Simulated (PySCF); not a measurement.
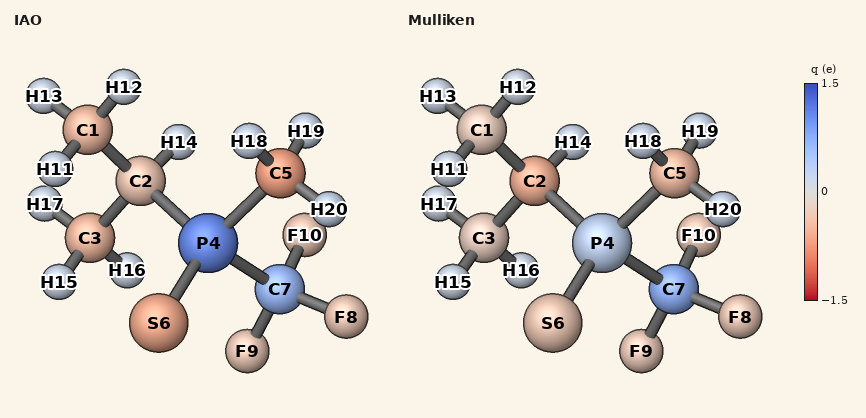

Atomic charges of one calculation by 2 schemes, on one colour scale. The computed structure is the end point of a GFN2-xTB optimisation. No frequency run is at hand to confirm it as a minimum. Computed with PBE0/pcSseg-1 (PySCF 2.14.0).

**Which scheme gives the most polar picture (largest mean size of the charges)?**

The IAO charges are the largest in size here.

**On which atom do the schemes disagree most?**

On P4 (from 0.27 to 1.02 e).

List the charges (e), one line for each set of equivalent atoms.

```
atom    IAO  Mulliken
  C1  −0.42     −0.21
  C2  −0.30     −0.52
  C3  −0.43     −0.21
  P4   1.02      0.27
  C5  −0.66     −0.42
  S6  −0.57     −0.28
  C7   0.59      0.69
  F8  −0.27     −0.26
  F9  −0.26     −0.25
 F10  −0.28     −0.27
 H11   0.16      0.14
 H12   0.14      0.12
 H13   0.15      0.13
 H14   0.15      0.16
 H15   0.16      0.14
 H16   0.15      0.13
 H17   0.15      0.13
 H18   0.17      0.17
 H19   0.17      0.15
 H20   0.18      0.18
```

The geometry is semi-empirical. Around P such bond lengths and angles can be off by a tenth of an ångström or more and by several degrees, and values that hang on the shape move with them.

Timing: the PBE0/pcSseg-1 NMR shielding run behind this (20 atoms in its input) took 78 s of wall time on one thread (processor not recorded).
